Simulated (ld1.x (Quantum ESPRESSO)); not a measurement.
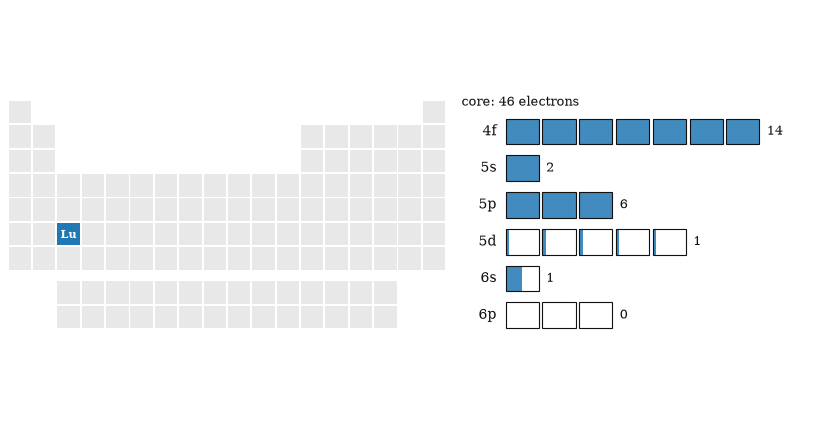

*Left, the place of lutetium in the periodic table; right, the valence shells of the reference configuration: a box for each of the 2l + 1 orbitals, shaded by the share of the shell that is filled, with the electron count at the right.*

# Pseudopotential generation for Lu (part 1 of 2)

- system: lutetium (Lu, Z = 71), core [Kr] 4d10, reference valence 4f14 5s2 5p6 5d1 6s1 6p0 (an ion of charge +1), valence charge 25.
- method: TM potential, PBEsol, scalar-relativistic, made with ld1.x (Quantum ESPRESSO) 7.5

## Input
```
 &input
   title='Lu', zed=71., rel=1, dft='PBESOL', iswitch=3,
   config='[Xe] 4f14 5d1 6s1 6p0',
   nld=4, rlderiv=2.30, eminld=-7.0, emaxld=5.0, deld=0.02
 /
 &inputp
   pseudotype=2, tm=.true., lloc=-1, rcloc=1.30,
   nlcc=.false.,
   file_pseudopw='Lu.UPF', file_wfcaegen='ae.wfc', file_wfcncgen='nc.wfc', file_beta='beta', file_chi='chi'
 /
4
5S  1  0   2.00   0.00  1.28  1.28  0.0
5P  2  1   6.00   0.00  1.30  1.30  0.0
5D  3  2   1.00   0.00  2.10  2.10  0.0
4F  4  3  14.00   0.00  1.15  1.15  0.0
 &test
   configts(1)='4f14 5s2 5p6 5d1 6s1 6p0'
 /
```

## Input of the test run
```
 &input
   title='Lu', zed=71., rel=1, dft='PBESOL', iswitch=2,
   config='[Xe] 4f14 5d1 6s1 6p0'
 /
 &test
   file_pseudo='Lu.UPF', nconf=8,
   configts(1)='4f14 5s2 5p6 5d1 6s1 6p0',
   configts(2)='4f14 5s2 5p6 5d1 6s2 6p0',
   configts(3)='4f14 5s2 5p6 5d1 6s0 6p0',
   configts(4)='4f14 5s2 5p6 5d0 6s0 6p0',
   configts(5)='4f14 5s2 5p6 5d1 6s1.5 6p0',
   configts(6)='4f14 5s2 5p6 5d0 6s2 6p1',
   configts(7)='4f14 5s1 5p6 5d1 6s2 6p0',
   configts(8)='4f13 5s2 5p6 5d0 6s0 6p0'
 /
```

Hardware: 1 CPU thread, shared host.

Command:
```bash
ld1.x < Lu.in > Lu.out
```

## The program's output
```
     Program LD1 v.7.5
     --------------------------- All-electron run ----------------------------

     Lu
     scalar relativistic calculation

     atomic number is 71.00
     dft =PBESOL   lsd =0 sic =0 latt =0  beta=0.20 tr2=1.0E-14
     Exchange-correlation= PBESOL
                           (   1   4  10   8   0   0   0)
     mesh =1271 r(mesh) = 100.71756 a.u. xmin = -7.00 dx = 0.01250
     1 Ry =  13.60569312 eV, c = 137.03599908

     n l     nl                  e(Ry)          e(Ha)          e(eV)
     1 0     1S 1( 2.00)     -4647.2540     -2323.6270    -63229.1113
     2 0     2S 1( 2.00)      -791.5038      -395.7519    -10768.9572
     2 1     2P 1( 6.00)      -696.4124      -348.2062     -9475.1738
     3 0     3S 1( 2.00)      -179.7377       -89.8689     -2445.4562
     3 1     3P 1( 6.00)      -151.2082       -75.6041     -2057.2920
     4 0     4S 1( 2.00)       -36.1548       -18.0774      -491.9118
     4 1     4P 1( 6.00)       -26.7936       -13.3968      -364.5450
     3 2     3D 1(10.00)      -116.9579       -58.4789     -1591.2928
     5 0     5S 1( 2.00)        -4.9852        -2.4926       -67.8265
     5 1     5P 1( 6.00)        -2.8238        -1.4119       -38.4193
     4 2     4D 1(10.00)       -14.5892        -7.2946      -198.4956
     4 3     4F 1(14.00)        -1.2041        -0.6021       -16.3827
     5 2     5D 1( 1.00)        -0.5808        -0.2904        -7.9021
     6 0     6S 1( 1.00)        -0.7517        -0.3758       -10.2271
     6 1     6P 1( 0.00)        -0.4401        -0.2200        -5.9873

     final scf error:  8.5E-15 reached in  29 iterations

     Etot =  -29117.226674 Ry,  -14558.613337 Ha, -396160.050714 eV

     Ekin =   31818.038742 Ry,   15909.019371 Ha,  432906.470898 eV
     Encl =  -71732.358781 Ry,  -35866.179391 Ha, -975968.460565 eV
     Eh   =   11388.135939 Ry,    5694.067970 Ha,  154943.482833 eV
     Exc  =    -591.042574 Ry,    -295.521287 Ha,   -8041.543880 eV

     normalization and overlap integrals

     s(1S/1S) =  1.000000  <r> =   0.0193  <r2> =    0.0005  r(max) =   0.0121
     s(2S/2S) =  1.000000  <r> =   0.0818  <r2> =    0.0079  r(max) =   0.0689
     s(2P/2P) =  1.000000  <r> =   0.0729  <r2> =    0.0065  r(max) =   0.0564
     s(3S/3S) =  1.000000  <r> =   0.2127  <r2> =    0.0517  r(max) =   0.1969
     s(3P/3P) =  1.000000  <r> =   0.2124  <r2> =    0.0523  r(max) =   0.1920
     s(4S/4S) =  1.000000  <r> =   0.4780  <r2> =    0.2581  r(max) =   0.4437
     s(4P/4P) =  1.000000  <r> =   0.5080  <r2> =    0.2937  r(max) =   0.4664
     s(3D/3D) =  1.000000  <r> =   0.1925  <r2> =    0.0435  r(max) =   0.1572
     s(5S/5S) =  1.000000  <r> =   1.1710  <r2> =    1.5450  r(max) =   1.0380
     s(5P/5P) =  1.000000  <r> =   1.3929  <r2> =    2.2106  r(max) =   1.1910
     s(4D/4D) =  1.000000  <r> =   0.5477  <r2> =    0.3483  r(max) =   0.4782
     s(4F/4F) =  1.000000  <r> =   0.7238  <r2> =    0.6975  r(max) =   0.4664
     s(5D/5D) =  1.000000  <r> =   2.4913  <r2> =    7.5290  r(max) =   1.7992
     s(6S/6S) =  1.000000  <r> =   3.3439  <r2> =   12.6005  r(max) =   2.9295
     s(6P/6P) =  1.000000  <r> =   4.3886  <r2> =   21.7638  r(max) =   3.8088

     ------------------------ End of All-electron run ------------------------

     --------------------- Generating NC pseudopotential ---------------------

      Generating local potential from pseudized AE potential:
      Matching radius rcloc =   1.3000

      Local pseudo, rcloc= 1.300 Estimated cut-off energy=    14.55 Ry

      Wfc   5S  rcut= 1.268  Using Troullier-Martins method

      Wfc   5P  rcut= 1.300  Using Troullier-Martins method

      Wfc   5D  rcut= 2.090  Using Troullier-Martins method

      Wfc   4F  rcut= 1.147  Using Troullier-Martins method

     ------------------- End of pseudopotential generation -------------------

     --------------------------- All-electron run ----------------------------

     Lu
     scalar relativistic calculation

     atomic number is 71.00
     dft =PBESOL   lsd =0 sic =0 latt =0  beta=0.20 tr2=1.0E-14
     Exchange-correlation= PBESOL
                           (   1   4  10   8   0   0   0)
     mesh =1271 r(mesh) = 100.71756 a.u. xmin = -7.00 dx = 0.01250
     1 Ry =  13.60569312 eV, c = 137.03599908

     n l     nl                  e(Ry)          e(Ha)          e(eV)
     1 0     1S 1( 2.00)     -4647.2540     -2323.6270    -63229.1113
     2 0     2S 1( 2.00)      -791.5038      -395.7519    -10768.9572
     2 1     2P 1( 6.00)      -696.4124      -348.2062     -9475.1738
     3 0     3S 1( 2.00)      -179.7377       -89.8689     -2445.4562
     3 1     3P 1( 6.00)      -151.2082       -75.6041     -2057.2920
     4 0     4S 1( 2.00)       -36.1548       -18.0774      -491.9118
     4 1     4P 1( 6.00)       -26.7936       -13.3968      -364.5450
     3 2     3D 1(10.00)      -116.9579       -58.4789     -1591.2928
     5 0     5S 1( 2.00)        -4.9852        -2.4926       -67.8265
     5 1     5P 1( 6.00)        -2.8238        -1.4119       -38.4193
     4 2     4D 1(10.00)       -14.5892        -7.2946      -198.4956
     4 3     4F 1(14.00)        -1.2041        -0.6021       -16.3827
     5 2     5D 1( 1.00)        -0.5808        -0.2904        -7.9021
     6 0     6S 1( 1.00)        -0.7517        -0.3758       -10.2271
     6 1     6P 1( 0.00)        -0.4401        -0.2200        -5.9873

     final scf error:  8.5E-15 reached in  29 iterations

     Etot =  -29117.226674 Ry,  -14558.613337 Ha, -396160.050714 eV

     Ekin =   31818.038742 Ry,   15909.019371 Ha,  432906.470898 eV
     Encl =  -71732.358781 Ry,  -35866.179391 Ha, -975968.460565 eV
     Eh   =   11388.135939 Ry,    5694.067970 Ha,  154943.482833 eV
     Exc  =    -591.042574 Ry,    -295.521287 Ha,   -8041.543880 eV

     normalization and overlap integrals

     s(1S/1S) =  1.000000  <r> =   0.0193  <r2> =    0.0005  r(max) =   0.0121
     s(2S/2S) =  1.000000  <r> =   0.0818  <r2> =    0.0079  r(max) =   0.0689
     s(2P/2P) =  1.000000  <r> =   0.0729  <r2> =    0.0065  r(max) =   0.0564
     s(3S/3S) =  1.000000  <r> =   0.2127  <r2> =    0.0517  r(max) =   0.1969
     s(3P/3P) =  1.000000  <r> =   0.2124  <r2> =    0.0523  r(max) =   0.1920
     s(4S/4S) =  1.000000  <r> =   0.4780  <r2> =    0.2581  r(max) =   0.4437
     s(4P/4P) =  1.000000  <r> =   0.5080  <r2> =    0.2937  r(max) =   0.4664
     s(3D/3D) =  1.000000  <r> =   0.1925  <r2> =    0.0435  r(max) =   0.1572
     s(5S/5S) =  1.000000  <r> =   1.1710  <r2> =    1.5450  r(max) =   1.0380
     s(5P/5P) =  1.000000  <r> =   1.3929  <r2> =    2.2106  r(max) =   1.1910
     s(4D/4D) =  1.000000  <r> =   0.5477  <r2> =    0.3483  r(max) =   0.4782
     s(4F/4F) =  1.000000  <r> =   0.7238  <r2> =    0.6975  r(max) =   0.4664
     s(5D/5D) =  1.000000  <r> =   2.4913  <r2> =    7.5290  r(max) =   1.7992
     s(6S/6S) =  1.000000  <r> =   3.3439  <r2> =   12.6005  r(max) =   2.9295
     s(6P/6P) =  1.000000  <r> =   4.3886  <r2> =   21.7638  r(max) =   3.8088

     ------------------------ End of All-electron run ------------------------

     Computing logarithmic derivative in   2.29582

       Warning: n=4, l=3 expected 0 nodes, found 1
       Setting wfc to zero for this iteration
       (This warning will only be printed once per wavefunction)

     Message from routine run_pseudo:
     Warning: convergence not achieved
     Computing logarithmic derivative in   2.29582
     Computing the partial wave expansion
     R is outside the sphere for l=    0 j= 0.00
     R is outside the sphere for l=    1 j= 0.00
     R is outside the sphere for l=    2 j= 0.00
     R is outside the sphere for l=    3 j= 0.00

     ---------------------- Testing the pseudopotential ----------------------

     Lu
     scalar relativistic calculation

     atomic number is 71.00   valence charge is 25.00
     dft =PBESOL   lsd =0 sic =0 latt =0  beta=0.20 tr2=1.0E-14
     mesh =1271 r(mesh) = 100.71756 xmin = -7.00 dx = 0.01250

     n l     nl             e AE (Ry)        e PS (Ry)    De AE-PS (Ry)
     4 3     4F   1(14.00)       -1.20411       -1.20410       -0.00000
     1 0     5S   1( 2.00)       -4.98515       -4.98520        0.00005
     2 1     5P   1( 6.00)       -2.82377       -2.82380        0.00003
     3 2     5D   1( 1.00)       -0.58079       -0.58079       -0.00000
     2 0     6S   1( 1.00)       -0.75168       -0.81639        0.06471  !
     3 1     6P   1( 0.00)       -0.44006       -0.44195        0.00190

     eps = 1.1E-11  iter =201

     Etot =  -29117.226674 Ry,  -14558.613337 Ha, -396160.050714 eV
     Etotps =  -531.310371 Ry,    -265.655185 Ha,   -7228.845859 eV

     Ekin =     594.665635 Ry,     297.332817 Ha,    8090.838139 eV
     Encl =   -1277.631646 Ry,    -638.815823 Ha,  -17383.064106 eV
     Ehrt =     500.357246 Ry,     250.178623 Ha,    6807.707137 eV
     Ecxc =     -45.647839 Ry,     -22.823920 Ha,    -621.070490 eV
     Epseu=    -303.053766 Ry,    -151.526883 Ha,   -4123.256540 eV

     ---------------------- End of pseudopotential test ----------------------
```

## Output of the test run (extracts)
```
     ---------------------- Testing the pseudopotential ----------------------

     Lu
     scalar relativistic calculation

     atomic number is 71.00   valence charge is 25.00
     dft =PBESOL   lsd =0 sic =0 latt =0  beta=0.20 tr2=1.0E-14
     mesh =1271 r(mesh) = 100.71756 xmin = -7.00 dx = 0.01250

     n l     nl             e AE (Ry)        e PS (Ry)    De AE-PS (Ry)
     4 3     4F   1(14.00)       -1.20411       -1.20410       -0.00000
     1 0     5S   1( 2.00)       -4.98515       -4.98520        0.00005
     2 1     5P   1( 6.00)       -2.82377       -2.82380        0.00003
     3 2     5D   1( 1.00)       -0.58079       -0.58079       -0.00000
     2 0     6S   1( 1.00)       -0.75168       -0.81639        0.06471  !
     3 1     6P   1( 0.00)       -0.44006       -0.44195        0.00190

     eps = 5.7E-12  iter =201

     Etot =  -29117.226674 Ry,  -14558.613337 Ha, -396160.050714 eV
     Etotps =  -531.310371 Ry,    -265.655185 Ha,   -7228.845859 eV

     Ekin =     594.665635 Ry,     297.332817 Ha,    8090.838139 eV
     Encl =   -1277.631646 Ry,    -638.815823 Ha,  -17383.064106 eV
     Ehrt =     500.357246 Ry,     250.178623 Ha,    6807.707137 eV
     Ecxc =     -45.647839 Ry,     -22.823920 Ha,    -621.070490 eV
     Epseu=    -303.053766 Ry,    -151.526883 Ha,   -4123.256540 eV

     ---------------------- End of pseudopotential test ----------------------

     ---------------------- Testing the pseudopotential ----------------------

     Lu
     scalar relativistic calculation

     atomic number is 71.00   valence charge is 25.00
     dft =PBESOL   lsd =0 sic =0 latt =0  beta=0.20 tr2=1.0E-14
     mesh =1271 r(mesh) = 100.71756 xmin = -7.00 dx = 0.01250

     n l     nl             e AE (Ry)        e PS (Ry)    De AE-PS (Ry)
     4 3     4F   1(14.00)       -0.70939       -0.66949       -0.03990  !
     1 0     5S   1( 2.00)       -4.48969       -4.46125       -0.02844  !
     2 1     5P   1( 6.00)       -2.32834       -2.30245       -0.02589  !
     3 2     5D   1( 1.00)       -0.12991       -0.11636       -0.01355  !
     2 0     6S   1( 2.00)       -0.34365       -0.37947        0.03582  !
     3 1     6P   1( 0.00)       -0.09697       -0.09437       -0.00260

     eps = 3.3E-12  iter =201

     Etot =  -29117.769752 Ry,  -14558.884876 Ha, -396167.439666 eV
     Etotps =  -531.901891 Ry,    -265.950945 Ha,   -7236.893900 eV
     dEtot_ae =      -0.543078 Ry
     dEtot_ps =      -0.591520 Ry,   Delta E=       0.048442 Ry

     Ekin =     593.408150 Ry,     296.704075 Ha,    8073.729183 eV
     Encl =   -1291.136959 Ry,    -645.568479 Ha,  -17566.813244 eV
     Ehrt =     513.239014 Ry,     256.619507 Ha,    6982.972528 eV
     Ecxc =     -45.972694 Ry,     -22.986347 Ha,    -625.490368 eV
     Epseu=    -301.439402 Ry,    -150.719701 Ha,   -4101.291999 eV

     ---------------------- End of pseudopotential test ----------------------

     ---------------------- Testing the pseudopotential ----------------------

     Lu
     scalar relativistic calculation

     atomic number is 71.00   valence charge is 25.00
     dft =PBESOL   lsd =0 sic =0 latt =0  beta=0.20 tr2=1.0E-14
     mesh =1271 r(mesh) = 100.71756 xmin = -7.00 dx = 0.01250

     n l     nl             e AE (Ry)        e PS (Ry)    De AE-PS (Ry)
     4 3     4F   1(14.00)       -1.78859       -1.89735        0.10876  !
     1 0     5S   1( 2.00)       -5.57150       -5.64390        0.07240  !
     2 1     5P   1( 6.00)       -3.40712       -3.47048        0.06336  !
     3 2     5D   1( 1.00)       -1.10342       -1.14470        0.04128  !
     2 0     6S   1( 0.00)       -1.19811       -1.35341        0.15529  !
     3 1     6P   1( 0.00)       -0.82259       -0.84813        0.02554  !

     eps = 7.8E-11  iter =201

     Etot =  -29116.254984 Ry,  -14558.127492 Ha, -396146.830207 eV
     Etotps =  -530.240079 Ry,    -265.120040 Ha,   -7214.283797 eV
     dEtot_ae =       0.971689 Ry
     dEtot_ps =       1.070292 Ry,   Delta E=      -0.098602 Ry

     Ekin =     597.873446 Ry,     298.936723 Ha,    8134.482633 eV
     Encl =   -1259.887132 Ry,    -629.943566 Ha,  -17141.637685 eV
     Ehrt =     484.508219 Ry,     242.254109 Ha,    6592.070137 eV
     Ecxc =     -45.259869 Ry,     -22.629935 Ha,    -615.791892 eV
     Epseu=    -307.474743 Ry,    -153.737371 Ha,   -4183.406990 eV

     ---------------------- End of pseudopotential test ----------------------

     ---------------------- Testing the pseudopotential ----------------------

     Lu
     scalar relativistic calculation

     atomic number is 71.00   valence charge is 25.00
     dft =PBESOL   lsd =0 sic =0 latt =0  beta=0.20 tr2=1.0E-14
     mesh =1271 r(mesh) = 100.71756 xmin = -7.00 dx = 0.01250

     n l     nl             e AE (Ry)        e PS (Ry)    De AE-PS (Ry)
     4 3     4F   1(14.00)       -2.66486       -2.78257        0.11771  !
     1 0     5S   1( 2.00)       -6.45114       -6.53487        0.08372  !
     2 1     5P   1( 6.00)       -4.26410       -4.33859        0.07449  !
     3 2     5D   1( 0.00)       -1.84020       -1.89254        0.05234  !
     2 0     6S   1( 0.00)       -1.78754       -2.05296        0.26542  !
     3 1     6P   1( 0.00)       -1.32074       -1.35536        0.03462  !

     eps = 2.4E-11  iter =201

     Etot =  -29114.792117 Ry,  -14557.396059 Ha, -396126.926884 eV
     Etotps =  -528.730050 Ry,    -264.365025 Ha,   -7193.738802 eV
     dEtot_ae =       2.434557 Ry
     dEtot_ps =       2.580321 Ry,   Delta E=      -0.145765 Ry

     Ekin =     597.406451 Ry,     298.703226 Ha,    8128.128843 eV
     Encl =   -1237.679072 Ry,    -618.839536 Ha,  -16839.481641 eV
     Ehrt =     464.549010 Ry,     232.274505 Ha,    6320.511268 eV
     Ecxc =     -44.592747 Ry,     -22.296374 Ha,    -606.715234 eV
     Epseu=    -308.413691 Ry,    -154.206846 Ha,   -4196.182038 eV

     ---------------------- End of pseudopotential test ----------------------

     ---------------------- Testing the pseudopotential ----------------------

     Lu
     scalar relativistic calculation

     atomic number is 71.00   valence charge is 25.00
     dft =PBESOL   lsd =0 sic =0 latt =0  beta=0.20 tr2=1.0E-14
     mesh =1271 r(mesh) = 100.71756 xmin = -7.00 dx = 0.01250

     n l     nl             e AE (Ry)        e PS (Ry)    De AE-PS (Ry)
     4 3     4F   1(14.00)       -0.94349       -0.91949       -0.02400  !
     1 0     5S   1( 2.00)       -4.72402       -4.70694       -0.01708  !
     2 1     5P   1( 6.00)       -2.56296       -2.54746       -0.01549  !
     3 2     5D   1( 1.00)       -0.34444       -0.33568       -0.00876  !
     2 0     6S   1( 1.50)       -0.54111       -0.58838        0.04727  !
     3 1     6P   1( 0.00)       -0.26141       -0.25990       -0.00151

     eps = 7.3E-12  iter =201

     Etot =  -29117.549316 Ry,  -14558.774658 Ha, -396164.440485 eV
     Etotps =  -531.660822 Ry,    -265.830411 Ha,   -7233.613993 eV
     dEtot_ae =      -0.322642 Ry
     dEtot_ps =      -0.350451 Ry,   Delta E=       0.027809 Ry

     Ekin =     593.927018 Ry,     296.963509 Ha,    8080.788742 eV
     Encl =   -1284.830612 Ry,    -642.415306 Ha,  -17481.011021 eV
     Ehrt =     507.142981 Ry,     253.571490 Ha,    6900.031764 eV
     Ecxc =     -45.818850 Ry,     -22.909425 Ha,    -623.397215 eV
     Epseu=    -302.081359 Ry,    -151.040679 Ha,   -4110.026263 eV

     ---------------------- End of pseudopotential test ----------------------

     ---------------------- Testing the pseudopotential ----------------------

     Lu
     scalar relativistic calculation

     atomic number is 71.00   valence charge is 25.00
     dft =PBESOL   lsd =0 sic =0 latt =0  beta=0.20 tr2=1.0E-14
     mesh =1271 r(mesh) = 100.71756 xmin = -7.00 dx = 0.01250

     n l     nl             e AE (Ry)        e PS (Ry)    De AE-PS (Ry)
     4 3     4F   1(14.00)       -0.94065       -0.86161       -0.07903  !
     1 0     5S   1( 2.00)       -4.72610       -4.67507       -0.05103  !
     2 1     5P   1( 6.00)       -2.55366       -2.50928       -0.04438  !
     3 2     5D   1( 0.00)       -0.27675       -0.25311       -0.02364  !
     2 0     6S   1( 2.00)       -0.44204       -0.48533        0.04329  !
     3 1     6P   1( 1.00)       -0.15947       -0.15715       -0.00232

     eps = 2.4E-11  iter =201

     Etot =  -29117.697161 Ry,  -14558.848581 Ha, -396166.452022 eV
     Etotps =  -531.845269 Ry,    -265.922634 Ha,   -7236.123514 eV
     dEtot_ae =      -0.470487 Ry
     dEtot_ps =      -0.534898 Ry,   Delta E=       0.064410 Ry

     Ekin =     592.073250 Ry,     296.036625 Ha,    8055.566941 eV
     Encl =   -1286.486735 Ry,    -643.243368 Ha,  -17503.543724 eV
     Ehrt =     508.502717 Ry,     254.251358 Ha,    6918.531917 eV
     Ecxc =     -45.755150 Ry,     -22.877575 Ha,    -622.530534 eV
     Epseu=    -300.179350 Ry,    -150.089675 Ha,   -4084.148114 eV

     ---------------------- End of pseudopotential test ----------------------
```

(Continued in part 2.) Outcome of the run: generated; the pseudo-atom misses its reference levels by up to 0.88 eV (6s, which has no pseudo-wave of its own); ld1.x warns of wrong node counts.

Cost: the calculation behind this took 5.7 s of wall time on one thread (processor not recorded).
